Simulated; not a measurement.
## Single-point calculation, with input and output: Mo$_{2}$N

System: Mo$_{2}$N (I4₁/amd, 6 atoms in the cell).
Method: DFT, PBEsol, all-electron LAPW, scalar-relativistic, no spin polarisation.

It belongs to a series of runs on one base structure; here: reactant 1, LAPW. Figures and captions count atoms from 1; the log counts them from 0 in places.

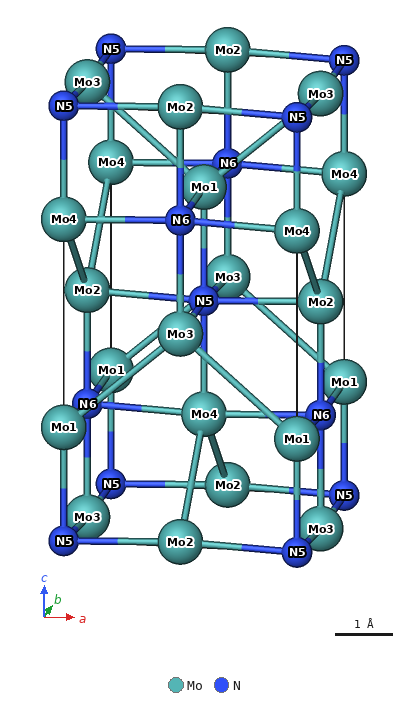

The input geometry (ball-and-stick view of the cell 2 times as large as that of the calculation, set on its symmetry axes, seen slightly off an axis; atoms are numbered from 1 in the order of the input).

Input file:
```yaml
crystal:
  lattice:
    - [-2.1073543687, 2.1073543687, 3.9737864057]
    - [2.1073543687, -2.1073543687, 3.9737864057]
    - [2.1073543687, 2.1073543687, -3.9737864057]
  atoms:
    - { symbol: Mo, position: [0.2608947374, 0.2608947374, 0.0] }
    - { symbol: Mo, position: [0.0108947374, 0.5108947374, 0.5] }
    - { symbol: Mo, position: [0.4891052626, 0.9891052626, 0.5] }
    - { symbol: Mo, position: [0.7391052626, 0.7391052626, 0.0] }
    - { symbol: "N", position: [0.0, 0.0, 0.0] }
    - { symbol: "N", position: [0.75, 0.25, 0.5] }
kpoints:
  mp_grid: { grid: [11, 11, 11] }
scf:
  occupations: { method: fermi_dirac, width: 0.05 }
hamiltonian:
  xc: pbesol
  pseudopotentials: { kind: all_electron, lapw: { basis_error: 0.0005 } }
output:
  forces: true
  stress: true
  eigenvalues: true
```

Run as:
```bash
dft run input.yaml --threads 2 --pin off --max-ram 5120MiB --backend cpu --events-out ev --progress --plain --runs-dir out
```

The program's output:
```
LAPW: plane waves up to 10.080 Å⁻¹, error target 5.0e-4 eV per atom; small_component_spin mean_spin; N in spheres of 0.934 Å, 7 of its electrons in bands, Dirac shells []; Mo in spheres of 1.139 Å, 32 of its electrons in bands, Dirac shells [] (how accurate: hamiltonian.pseudopotentials.lapw.basis_error, Limitations)
Engine: dft, x86_64-unknown-linux-gnu
Pseudopotentials: kind: all_electron
Pseudopotential: Mo, LAPW, valence charge 32, lapw/all_electron/scalar/gaussian/Mo, Koelling and Harmon's equation, gaussian nucleus
Pseudopotential: N, LAPW, valence charge 7, lapw/all_electron/scalar/gaussian/N, Koelling and Harmon's equation, gaussian nucleus
Functional definition: PBEsol
  exchange = pbesol_x
  correlation = pbesol_c
Crystal: 6 atoms, lattice volume = 70.589 Å³
Basis set: ecut = 387.08425843078544 eV, 1225 PW (Γ), FFT grids on a1+a3, a2+a3, a3, exchange–correlation at level 2
Bands: 86, of which v1, the nominal top of the filled ones, is band 71 counted from 1 (70 counted from 0)
Symmetry: 16 space group operations
Space group: I41/amd (ITA 141), of the structure as read, at distance tolerance 4.1e-5 Å
k-points: 126 of 1331
Non-local potential: Mo, projectors of the file, none
Non-local potential: N, projectors of the file, none
Initial density: superposition of atomic densities (chi_scale 0.1, normalization cell, long waves kept (reshape's long-wave potential 0.00 eV rms))
Initial wavefunctions: plane waves of lowest kinetic energy (no species holds an atomic orbital)
Functional: x = pbesol(κ = 0.804, μ = 0.12345679012345678), c = pbesol(β = 0.046)
iter 1 solved again at ethr=1.07e-2 eV; its pass at ethr=1.00e-1 eV (dr2=1.53e1 eV) is discarded
SCF iter   1: F=—  HF=-443455.976078 eV  |F-HF|=—  |Δ(HF+E_count)|=         —  Δρ=1.40e-1  dr2=1.53e1  ethr=1.07e-2  ⟨swp⟩=2.0  Hψ=70477  notcnv=0
preconditioner: auto → Kerker (q_TF=auto, 3.065 Å⁻¹)  [metal: Δε(μ)=0.008 eV  Ē_g=10.448 eV  σ=0.050 eV  W_gap=0.04  n_scr=34 (ndim 8)  ℏωp=25.8 eV  f_vac=0.000  D(μ)=3.65/eV (n_scr^D=34)]
iter 2 solved again at ethr=5.37e-4 eV; its pass at ethr=1.07e-2 eV (dr2=7.63e-1 eV) is discarded
SCF iter   2: F=—  HF=-443449.379277 eV  |F-HF|=—  |Δ(HF+E_count)|=    6.60e0  Δρ=3.33e-2  dr2=7.64e-1  ethr=5.37e-4  ⟨swp⟩=2.0  Hψ=53212  notcnv=0
SCF iter   3: F=—  HF=-443449.131238 eV  |F-HF|=—  |Δ(HF+E_count)|=   2.48e-1  Δρ=3.51e-2  dr2=1.00e0  ethr=5.37e-4  ⟨swp⟩=2.8  Hψ=34429  notcnv=0
SCF iter   4: F=—  HF=-443448.970670 eV  |F-HF|=—  |Δ(HF+E_count)|=         —  Δρ=1.20e-2  dr2=1.17e-1  ethr=5.37e-4  ⟨swp⟩=2.0  Hψ=29447  notcnv=0
the basis was enlarged: its passes take 1.5 MiB over the memory plan, 2 of 2 planned eigensolver slots
SCF iter   5: F=—  HF=-443448.956564 eV  |F-HF|=—  |Δ(HF+E_count)|=   1.41e-2  Δρ=2.65e-3  dr2=4.20e-3  ethr=8.24e-5  ⟨swp⟩=2.0  Hψ=32578  notcnv=0
SCF iter   6: F=—  HF=-443448.953855 eV  |F-HF|=—  |Δ(HF+E_count)|=   2.71e-3  Δρ=9.22e-4  dr2=6.24e-4  ethr=2.95e-6  ⟨swp⟩=2.0  Hψ=32535  notcnv=0
SCF iter   7: F=—  HF=-443448.953731 eV  |F-HF|=—  |Δ(HF+E_count)|=   1.25e-4  Δρ=3.32e-4  dr2=7.99e-5  ethr=4.40e-7  ⟨swp⟩=2.0  Hψ=32532  notcnv=0
SCF iter   8: F=—  HF=-443448.953705 eV  |F-HF|=—  |Δ(HF+E_count)|=   2.63e-5  Δρ=8.16e-5  dr2=7.72e-6  ethr=5.63e-8  ⟨swp⟩=2.0  Hψ=32532  notcnv=0
SCF iter   9: F=—  HF=-443448.953701 eV  |F-HF|=—  |Δ(HF+E_count)|=   3.50e-6  Δρ=4.17e-5  dr2=2.09e-6  ethr=5.44e-9  ⟨swp⟩=2.0  Hψ=32531  notcnv=0
SCF iter  10: F=-443448.953701 eV  HF=-443448.953701 eV  |F-HF|=5.10e-8  |Δ(HF+E_count)|=   6.45e-7  Δρ=5.96e-6  dr2=4.45e-8  ethr=1.47e-9  ⟨swp⟩=2.0  Hψ=32533  notcnv=0
SCF 1 converged in 10 iterations: F = -443448.953701 eV  dr2 = 4.45e-8
```

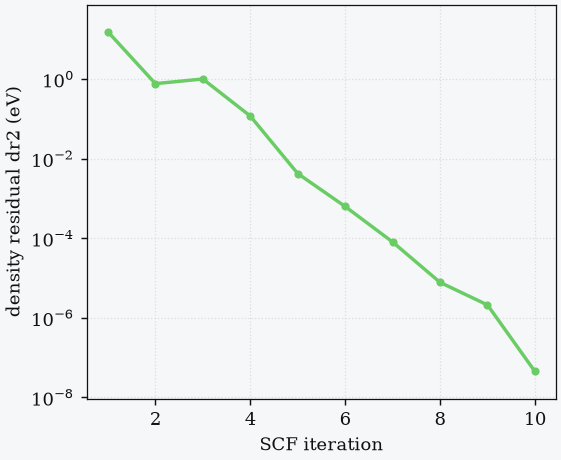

Convergence of the self-consistent field: density residual dr2 against the SCF iteration. The residual falls almost steadily, with no more than small rises.

```
SCF converged after 10 iterations
Free energy (F): -443448.953701 eV
Harris-Foulkes:  -443448.953701 eV  (|F-HF|=5.10e-8)
Internal energy: -443448.918015 eV  (E = F + TS)
E sigma→0 (E₀):  -443448.935858 eV
Entropy (-TS):   -0.035686 eV (-5.948 meV/atom)
Fermi energy:    23.464134 eV
--- Per-component energies (eV) ---
  E_band       = -21260.792631
  E_kinetic    = 459393.465798
  E_xc         = -13614.169672
  E_electrostatic = -889228.214141  (all electrons and nuclei)
  E_smearing   = -0.035686  (= −TS)
  E_closure    = 0.000000  (closes the sum)
  E_atoms      = -443382.195421  (free atoms, spherical and without spin; not in F)
  Σ components = -443448.953701   (vs F -443448.953701, Δ=0.00e0)
  Basis errors (estimates in eV, not in F): energy 2.0e-4 per atom: plane waves 1.8e-4 (1.0e-4 summed), levels above the bands 1.9e-82, relativity 1.2e-8, radial functions 2.0e-5, core shells 1.5e-10; eigenvalues (radial functions only) 8.9e-7; not estimated: angular momenta, meshes, grids; target (lapw.basis_error) 5.0e-4; muffin-tin radii N 0.934 Å, Mo 1.139 Å
--- Forces (eV/Å), atoms counted from 1 ---
  atom   1  Mo     0.00000000     0.00000000    -0.00267794
  atom   2  Mo     0.00000000     0.00000000    -0.00267794
  atom   3  Mo    -0.00000000     0.00000000     0.00267794
  atom   4  Mo     0.00000000    -0.00000000     0.00267794
  atom   5  N     -0.00000000    -0.00000000     0.00000000
  atom   6  N      0.00000000    -0.00000000     0.00000000
  max |Σ_I F_I| component: 2.27e-17 eV/Å
--- Stress (GPa, compression-positive) ---
       -0.002846       0.000000       0.000000
        0.000000      -0.002846       0.000000
        0.000000       0.000000      -0.048235
  P = ⅓ Tr σ = -0.0180 GPa (-0.180 kbar)
--- Band table (eV; the first three rows and the last of 126) ---
  k-point 0: bands = ["-449.6487", "-449.6487", "-449.6487", "-449.6487", "-353.3267", "-353.3267", "-352.6483", "-352.6483", "-352.6483", "-352.6483", "-352.6310", "-352.6310", "-352.6310", "-352.6310", "-352.5684", "-352.5684", "-352.5684", "-352.5684", "-194.8278", "-194.8278", "-194.8278", "-194.8278", "-194.8021", "-194.8021", "-194.8021", "-194.8021", "-194.7675", "-194.7675", "-194.7675", "-194.7675", "-194.7521", "-194.7521", "-194.7521", "-194.7521", "-194.7450", "-194.7450", "-194.7450", "-194.7450", "-38.2108", "-38.0037", "-37.9937", "-37.9584", "-12.8055", "-12.5340", "-12.5340", "-12.5308", "-12.5308", "-12.2786", "-12.2611", "-12.1097", "-12.1097", "-11.8232", "-11.6276", "-11.6276", "5.8219", "6.3805", "16.4293", "17.4352", "17.4352", "17.7150", "17.9125", "18.0254", "18.0254", "18.1049", "18.8213", "21.2415", "21.2415", "21.9504", "22.5166", "22.5166", "22.8574", "22.8574", "23.0806", "23.7572", "25.2225", "25.9284", "25.9752", "26.0949", "26.3946", "26.3946", "26.7312", "27.5101", "27.9441", "30.0914", "32.7104", "32.7104"]
  k-point 1: bands = ["-449.6487", "-449.6487", "-449.6487", "-449.6487", "-353.3267", "-353.3267", "-352.6483", "-352.6483", "-352.6483", "-352.6483", "-352.6310", "-352.6310", "-352.6310", "-352.6310", "-352.5684", "-352.5684", "-352.5684", "-352.5684", "-194.8278", "-194.8278", "-194.8278", "-194.8278", "-194.8021", "-194.8021", "-194.8021", "-194.8021", "-194.7675", "-194.7675", "-194.7675", "-194.7675", "-194.7521", "-194.7521", "-194.7521", "-194.7521", "-194.7450", "-194.7450", "-194.7450", "-194.7450", "-38.2024", "-38.0069", "-37.9973", "-37.9601", "-12.7857", "-12.6028", "-12.5948", "-12.5046", "-12.4955", "-12.2714", "-12.2273", "-12.0897", "-12.0778", "-11.8396", "-11.6665", "-11.6296", "5.9397", "6.4776", "16.3345", "16.9323", "17.1371", "17.7243", "17.8372", "17.8676", "18.0881", "18.4555", "18.9752", "21.1536", "21.3288", "21.7112", "22.0219", "22.6023", "22.7381", "22.8644", "23.8158", "24.0656", "25.1350", "25.6255", "25.8765", "25.9184", "26.2756", "26.6722", "27.0286", "27.6344", "28.1102", "30.5011", "32.2220", "32.5051"]
  k-point 2: bands = ["-449.6487", "-449.6487", "-449.6487", "-449.6487", "-353.3267", "-353.3267", "-352.6483", "-352.6483", "-352.6483", "-352.6483", "-352.6310", "-352.6310", "-352.6310", "-352.6310", "-352.5684", "-352.5684", "-352.5684", "-352.5684", "-194.8278", "-194.8278", "-194.8278", "-194.8278", "-194.8021", "-194.8021", "-194.8021", "-194.8021", "-194.7675", "-194.7675", "-194.7675", "-194.7675", "-194.7521", "-194.7521", "-194.7521", "-194.7521", "-194.7450", "-194.7450", "-194.7450", "-194.7450", "-38.1786", "-38.0153", "-38.0069", "-37.9659", "-12.7333", "-12.7264", "-12.7177", "-12.4278", "-12.4032", "-12.3306", "-12.1686", "-12.0326", "-11.9974", "-11.8864", "-11.7547", "-11.6358", "6.2682", "6.7460", "16.0583", "16.1630", "16.6206", "17.0464", "17.3187", "17.6938", "18.5375", "18.9676", "19.5469", "20.9533", "21.4921", "21.5264", "21.5873", "22.2110", "22.9941", "23.3257", "24.0988", "24.5163", "24.5797", "25.2057", "25.8133", "25.9564", "26.5435", "27.0539", "27.6151", "27.8335", "28.5952", "31.1244", "31.6107", "32.5264"]
  k-point 125: bands = ["-449.6487", "-449.6487", "-449.6487", "-449.6487", "-353.3267", "-353.3267", "-352.6483", "-352.6483", "-352.6483", "-352.6483", "-352.6310", "-352.6310", "-352.6310", "-352.6310", "-352.5684", "-352.5684", "-352.5684", "-352.5684", "-194.8278", "-194.8278", "-194.8278", "-194.8278", "-194.8021", "-194.8021", "-194.8021", "-194.8021", "-194.7675", "-194.7675", "-194.7675", "-194.7675", "-194.7521", "-194.7521", "-194.7521", "-194.7521", "-194.7450", "-194.7450", "-194.7450", "-194.7450", "-38.0895", "-38.0890", "-37.9977", "-37.9929", "-12.8047", "-12.8021", "-12.4166", "-12.3847", "-12.3128", "-12.2775", "-12.2411", "-12.2158", "-11.9627", "-11.9348", "-11.7124", "-11.7097", "6.2082", "6.2140", "16.5978", "16.7435", "17.5166", "17.5246", "18.2907", "18.3821", "18.3996", "18.6032", "19.0023", "19.0089", "19.8188", "20.0433", "23.3396", "23.3849", "23.4965", "23.5386", "24.2024", "24.2721", "25.2060", "25.4137", "25.9057", "26.0285", "26.3630", "26.6860", "27.0384", "27.1681", "28.4583", "28.5481", "30.0177", "30.3691"]
```

Results in brief:

| quantity | value |
| --- | --- |
| outcome | converged |
| space group (tolerance 0.01 Å) | I4₁/amd (141) |
| electrons in bands (core shells apart) | 142 |
| free energy | −443448.9537 eV |
| Fermi energy | 23.464 eV |
| pressure | −0.02 GPa |
| largest force (length of the vector) | 0.003 eV/Å |
| hardware | 2 threads of Intel Xeon (Sapphire Rapids), 64 GiB of memory available, shared host |
| wall time | 2 min (CPU time 4 min) |
| peak memory | 2 GiB |
